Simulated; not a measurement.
**Run report: MoS2, single-point calculation**

MoS2 (slab, 6 atoms in the cell), computed with DFT, r2SCAN0, plane waves, PAW.

The run did not end well. The geometry comes from this level: r2scan-rvv10.

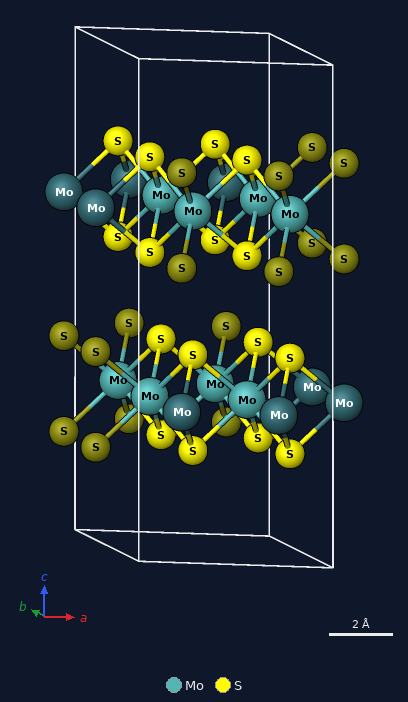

Fig. 1: The structure (ball-and-stick view of the 2 × 2 repeat of the cell, with the vacuum cut short, seen slightly off an axis; neighbours outside the cell are drawn fainter). An atom can appear more than once, as a periodic image.

## Input file
```yaml
crystal:
  lattice:
    - [3.1724079739, 0.0, 0.0]
    - [-1.586203987, 2.7473858966, 0.0]
    - [0.0, 0.0, 43.3800358432]
  atoms:
    - { symbol: Mo, position: [0.3333333333, 0.6666666667, 0.2508834066] }
    - { symbol: S, position: [0.6666666667, 0.3333333333, 0.2867560964] }
    - { symbol: S, position: [0.6666666667, 0.3333333333, 0.2150299106] }
    - { symbol: Mo, position: [0.6666666667, 0.3333333333, 0.3945747968] }
    - { symbol: S, position: [0.3333333333, 0.6666666667, 0.4304282928] }
    - { symbol: S, position: [0.3333333333, 0.6666666667, 0.358702107] }
  periodic: [true, true, false]
kpoints:
  mp_grid: { grid: [6, 6, 1] }
  band_path:
    path: [[0.0, 0.0, 0.0], [0.5, 0.0, 0.0], [0.3333333333, 0.3333333333, 0.0]]
    npoints: 1
hamiltonian:
  xc: r2scan0
scf:
  occupations: { method: fixed }
  n_extra_bands: 5
output:
  forces: true
  stress: true
  eigenvalues: true
  write_density: true
  write_potential: true
  elf: true
  volumetric_format: npy
```

Launch command:
```bash
dft run input.yaml --threads 4 --pin off --max-ram 5529MiB --backend cpu --events-out ev --progress --plain --runs-dir out
```

## Log
```
Warning: output.stress: scf.convergence.dr2_threshold = 1e-7 eV (the SCF's general default) is looser than the 6e-10 eV advised for a printed stress (1e-10 eV for each atom of the cell: 6). What an SCF threshold leaves in a stress goes as its square root, and in the free energy as the threshold itself, and one threshold admits the most on a small cell: of the crystals measured, under no hybrid functional and no lock of the moments, on runs that ended without the residual-converged pass, on stresses that held no estimate of that error, the worst erred by over 100 MPa in a component at 1e-7 eV an atom and by under 5 at 1e-10. Set scf.convergence.dr2_threshold to 6e-10 eV or tighter. The threshold is an SCF's pass mark: one that does not reach it within its budget of iterations ends unconverged, or closes short of it on a stop that the run arms, and scf.convergence.dr2_threshold's page says what that costs each kind of run
Warning: output.stress: scf.exx.energy_threshold = 1e-6 eV is looser than the 6e-8 eV advised for a stress under a hybrid functional (1e-8 eV for each atom of the cell: 6). Every SCF of the exchange loop can meet its threshold on dr2 while the loop round them stops early: no threshold on dr2 bounds what that leaves in the stress. Set scf.exx.energy_threshold to 6e-8 eV or tighter. The threshold is the loop's pass mark: a loop that does not reach it within its budget of cycles ends unconverged, and scf.exx.energy_threshold's page has the law
scf.n_extra_bands = 5 over 26 filled bands (N_el = 52.0): the run solves 31 bands
Engine: dft, aarch64-unknown-linux-gnu
Pseudopotentials: kind: paw
Pseudopotential: Mo, paw, valence charge 14, recommended cutoff 500 eV (meta_gga), Mo.paw
Pseudopotential: S, paw, valence charge 6, recommended cutoff 500 eV (meta_gga), S.paw
Functional definition: r2SCAN0
  parameter a = 0.25
  parameter k0 = 0.174
  parameter k1 = 0.065
  parameter a1 = 4.9479
  exchange = (1 - a)*r2scan_x(k0 = k0, k1 = k1, a1 = a1) + a*exact_x
  correlation = r2scan_c
davidson cushion auto → on  (no smearing: the cushion is to keep the highest requested band from converging to the state above it; pin scf.eigensolver.cushion to override)
Crystal: 6 atoms, lattice volume = 378.093 Å³
Basis set: ecut = 500 eV, 9537 PW (Γ), exchange–correlation on 96×96×1280 points (64 copies of the dense FFT grid, shifted against one another)
Bands: 31, of which v1, the nominal top of the filled ones, is band 26 counted from 1 (25 counted from 0)
Symmetry: 12 space group operations
Space group: P-3m1 (ITA 164), of the structure as read, at distance tolerance 7.2e-5 Å
k-points: 7 of 36
Non-local potential: Mo, projectors of the file, l = 0: 3, l = 1: 2, l = 2: 2, l = 3: 1
Non-local potential: S, projectors of the file, l = 0: 2, l = 1: 2, l = 2: 2
PAW form: soft (Blöchl's): semilocal exchange-correlation on the pseudo side does not see the compensation charge
PAW frozen core: Mo, regenerated for the run's functional, and the local potential with it (the file was generated under x = pbe(κ = 0.804, μ = 0.2195149727645171), c = pbe(β = 0.06672455060314922))
PAW frozen core: S, regenerated for the run's functional, and the local potential with it (the file was generated under x = pbe(κ = 0.804, μ = 0.2195149727645171), c = pbe(β = 0.06672455060314922))
PAW one-centre angular grid: Mo, 590 points (default); XC on 160 Gauss nodes
PAW one-centre angular grid: S, 302 points (default); XC on 160 Gauss nodes
Initial density: superposition of atomic densities (neutral atoms: chi_scale 0, normalization atom), corrected by the library's trained network
Initial wavefunctions: pseudopotential atomic-orbital guess
Functional: x = r2scan, c = r2scan; τ floored in thin density (d = 2e-4 eV/Å³), warm-up for x = 0.75 r2scan + 0.25 exact, c = r2scan; τ floored in thin density (d = 2e-4 eV/Å³)
SCF iter   1: F=—  HF=-13564.181886 eV  |F-HF|=—  |Δ(HF+E_count)|=         —  Δρ=5.50e-3  dr2=1.86e-1  dr2_τ=9.96e-2  ethr=1.77e-3  ⟨swp⟩=7.9  Hψ=1113  notcnv=0
preconditioner: auto → none  [insulator: Δε(μ)=1.362 eV  Ē_g=8.100 eV  n_scr=26 (ndim 8)  ℏωp=11.5 eV  f_vac=0.699]
SCF iter   2: F=—  HF=-13564.418532 eV  |F-HF|=—  |Δ(HF+E_count)|=   2.37e-1  Δρ=8.00e-3  dr2=1.40e0  dr2_τ=3.87e-2  ethr=3.58e-4  ⟨swp⟩=4.9  Hψ=720  notcnv=0  recentre
SCF iter   3: F=—  HF=-13564.266007 eV  |F-HF|=—  |Δ(HF+E_count)|=   1.53e-1  Δρ=3.57e-3  dr2=7.48e-2  dr2_τ=1.17e-3  ethr=3.58e-4  ⟨swp⟩=4.0  Hψ=599  notcnv=0
SCF iter   4: F=—  HF=-13564.266260 eV  |F-HF|=—  |Δ(HF+E_count)|=   2.53e-4  Δρ=2.38e-3  dr2=1.41e-2  dr2_τ=9.19e-4  ethr=1.44e-4  ⟨swp⟩=3.0  Hψ=509  notcnv=0
iter 5 solved again at ethr=1.97e-6 eV; its pass at ethr=2.71e-5 eV (dr2=1.02e-3 eV) is discarded
SCF iter   5: F=—  HF=-13564.270547 eV  |F-HF|=—  |Δ(HF+E_count)|=   4.29e-3  Δρ=7.68e-4  dr2=1.11e-3  dr2_τ=1.71e-4  ethr=1.97e-6  ⟨swp⟩=3.7  Hψ=1119  notcnv=0
SCF iter   6: F=—  HF=-13564.271235 eV  |F-HF|=—  |Δ(HF+E_count)|=   6.89e-4  Δρ=4.16e-4  dr2=3.31e-4  dr2_τ=1.94e-5  ethr=1.97e-6  ⟨swp⟩=3.0  Hψ=504  notcnv=0
SCF iter   7: F=-13564.271515 eV  HF=-13564.271533 eV  |F-HF|=1.82e-5  |Δ(HF+E_count)|=   2.98e-4  Δρ=1.11e-4  dr2=5.03e-5  dr2_τ=2.87e-6  ethr=6.37e-7  ⟨swp⟩=3.4  Hψ=652  notcnv=0
SCF 1 stopped early in 7 iterations: F = -13564.271515 eV  dr2 = 5.03e-5
  greatest PAW one-centre occupation: 0.996 electrons in one spin orbital (limit 2), on the Mo atom at site 3 (counted from 0), in its partial waves of l = 0
Initial density: handed on by an earlier stage of this run
Initial wavefunctions: those handed on with the density
Functional: x = 0.75 r2scan + 0.25 exact, c = r2scan; τ floored in thin density (d = 2e-4 eV/Å³)
Frozen-core exchange: fock
SCF iter   1: F=—  HF=-13560.880842 eV  |F-HF|=—  |Δ(HF+E_count)|=         —  Δρ=4.86e-3  dr2=1.62e-1  dr2_τ=9.82e-3  ethr=9.67e-7  ⟨swp⟩=7.9  Hψ=1247  notcnv=0
preconditioner: auto → none  [insulator: Δε(μ)=2.495 eV  Ē_g=10.067 eV  n_scr=26 (ndim 8)  ℏωp=11.5 eV  f_vac=0.700]
SCF iter   2: F=—  HF=-13560.865583 eV  |F-HF|=—  |Δ(HF+E_count)|=   1.53e-2  Δρ=2.86e-3  dr2=1.99e-1  dr2_τ=4.62e-3  ethr=9.67e-7  ⟨swp⟩=6.9  Hψ=1071  notcnv=0
SCF iter   3: F=—  HF=-13560.844061 eV  |F-HF|=—  |Δ(HF+E_count)|=   2.15e-2  Δρ=1.27e-3  dr2=9.19e-3  dr2_τ=4.15e-4  ethr=9.67e-7  ⟨swp⟩=5.7  Hψ=897  notcnv=0
SCF iter   4: F=—  HF=-13560.862284 eV  |F-HF|=—  |Δ(HF+E_count)|=   1.82e-2  Δρ=9.47e-4  dr2=3.88e-3  dr2_τ=1.92e-4  ethr=9.67e-7  ⟨swp⟩=4.7  Hψ=827  notcnv=0
SCF iter   5: F=—  HF=-13560.861386 eV  |F-HF|=—  |Δ(HF+E_count)|=   8.98e-4  Δρ=2.76e-4  dr2=3.21e-4  dr2_τ=1.51e-5  ethr=9.67e-7  ⟨swp⟩=4.0  Hψ=736  notcnv=0
SCF iter   6: F=—  HF=-13560.862437 eV  |F-HF|=—  |Δ(HF+E_count)|=   1.05e-3  Δρ=1.52e-4  dr2=1.33e-4  dr2_τ=6.74e-6  ethr=3.25e-7  ⟨swp⟩=3.3  Hψ=658  notcnv=0
SCF iter   7: F=—  HF=-13560.862414 eV  |F-HF|=—  |Δ(HF+E_count)|=   2.31e-5  Δρ=2.74e-5  dr2=1.90e-5  dr2_τ=1.84e-7  ethr=2.34e-7  ⟨swp⟩=3.0  Hψ=506  notcnv=0
SCF iter   8: F=-13560.862504 eV  HF=-13560.862509 eV  |F-HF|=5.02e-6  |Δ(HF+E_count)|=   9.47e-5  Δρ=4.20e-5  dr2=7.48e-6  dr2_τ=3.32e-7  ethr=1.20e-8  ⟨swp⟩=4.7  Hψ=729  notcnv=0
SCF 2 stopped early in 8 iterations: F = -13560.862504 eV  dr2 = 7.48e-6
  Residual-converged pass: ⟨swp⟩=6.3  Hψ=911  notcnv=0  max |occ|·‖R‖ = 6.4e-6 eV (tolerance 6.7e-6 eV)  dr2=7.46e-6  dr2_τ=3.30e-7  dr2_onsite=2.07e-7  max |Δocc| = 0.0e0
  greatest PAW one-centre occupation: 0.997 electrons in one spin orbital (limit 2), on the Mo atom at site 3 (counted from 0), in its partial waves of l = 0
hybrid outer 1: dexx = +2.545e-2 eV, tail = 5.34e-5 eV
Frozen-core exchange: fock
SCF iter   1: F=—  HF=-13560.862636 eV  |F-HF|=—  |Δ(HF+E_count)|=         —  Δρ=4.54e-5  dr2=1.76e-5  dr2_τ=1.94e-6  ethr=5.13e-7  ⟨swp⟩=3.0  Hψ=530  notcnv=0
preconditioner: auto → none  [insulator: Δε(μ)=2.456 eV  Ē_g=9.975 eV  n_scr=26 (ndim 8)  ℏωp=11.5 eV  f_vac=0.700]
SCF iter   2: F=—  HF=-13560.862634 eV  |F-HF|=—  |Δ(HF+E_count)|=   2.08e-6  Δρ=1.74e-5  dr2=3.04e-6  dr2_τ=1.06e-7  ethr=2.81e-8  ⟨swp⟩=2.6  Hψ=492  notcnv=0
SCF iter   3: F=—  HF=-13560.862633 eV  |F-HF|=—  |Δ(HF+E_count)|=   2.53e-7  Δρ=3.34e-6  dr2=7.67e-7  dr2_τ=3.37e-9  ethr=4.82e-9  ⟨swp⟩=3.4  Hψ=549  notcnv=0
Mixer restart at iter 3: flushing history
SCF iter   4: F=—  HF=-13560.862636 eV  |F-HF|=—  |Δ(HF+E_count)|=   2.31e-6  Δρ=6.06e-6  dr2=3.58e-7  dr2_τ=6.95e-9  ethr=3.90e-10  ⟨swp⟩=5.0  Hψ=657  notcnv=0
SCF iter   5: F=—  HF=-13560.862636 eV  |F-HF|=—  |Δ(HF+E_count)|=   9.17e-7  Δρ=1.07e-5  dr2=4.25e-6  dr2_τ=4.24e-8  ethr=3.90e-10  ⟨swp⟩=5.0  Hψ=720  notcnv=0  recentre
SCF iter   6: F=—  HF=-13560.862636 eV  |F-HF|=—  |Δ(HF+E_count)|=   4.86e-7  Δρ=4.67e-6  dr2=9.66e-8  dr2_τ=1.92e-9  ethr=3.90e-10  ⟨swp⟩=4.4  Hψ=687  notcnv=0
SCF iter   7: F=—  HF=-13560.862636 eV  |F-HF|=—  |Δ(HF+E_count)|=   6.16e-8  Δρ=3.47e-6  dr2=1.13e-7  dr2_τ=6.79e-9  ethr=1.66e-10  ⟨swp⟩=4.9  Hψ=615  notcnv=0
SCF iter   8: F=—  HF=-13560.862636 eV  |F-HF|=—  |Δ(HF+E_count)|=   2.51e-8  Δρ=1.02e-6  dr2=1.17e-8  dr2_τ=2.88e-10  ethr=1.66e-10  ⟨swp⟩=4.3  Hψ=541  notcnv=0  defer=1
SCF iter   9: F=-13560.862636 eV  HF=-13560.862636 eV  |F-HF|=1.06e-9  |Δ(HF+E_count)|=  8.08e-10  Δρ=3.35e-7  dr2=1.15e-9  dr2_τ=6.08e-11  ethr=2.08e-11  ⟨swp⟩=5.4  Hψ=611  notcnv=0  defer=1
SCF 3 converged in 9 iterations: F = -13560.862636 eV  dr2 = 1.15e-9
  Residual-converged pass: ⟨swp⟩=5.1  Hψ=781  notcnv=0  max |occ|·‖R‖ = 7.0e-7 eV (tolerance 7.7e-7 eV)  dr2=1.23e-9  dr2_τ=6.91e-11  dr2_onsite=2.01e-11  max |Δocc| = 0.0e0
```

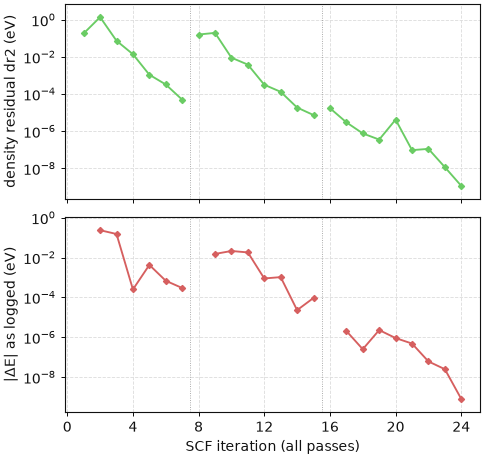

Fig. 2: Convergence of the self-consistent field: density residual dr2 and size of the energy change against the SCF iteration. The run starts with a semilocal functional; after that each stretch between dotted lines is one SCF of the hybrid functional between two exact rebuilds of the exchange operator by the outer loop. Early passes are stopped at a loose threshold. The passes take 7, 8 and 9 iterations.

```
hybrid outer 2: dexx = +5.300e-6 eV, tail = 2.92e-8 eV, Δε = 4.50e-3 eV (about 1.26e-4 eV left of the loop's levels), ΔF = 3.73e-3 eV/Å (tail 5.48e-4)
NSCF: frozen V_eff on 3 k-points
```

## What the run reported

| quantity | value |
| --- | --- |
| outcome | stopped at the time limit |
| hardware | 4 threads of Arm Neoverse N1, 24 GiB of memory available, shared host |
| wall time | 7.7 min (CPU time 29 min) |
| peak memory | 4.4 GiB |

## What went wrong

The run was cut off by its time limit, so the output is incomplete. Warnings of the run: the exchange loop's threshold is looser than advised for the stress; the SCF threshold is looser than advised for the printed stress.
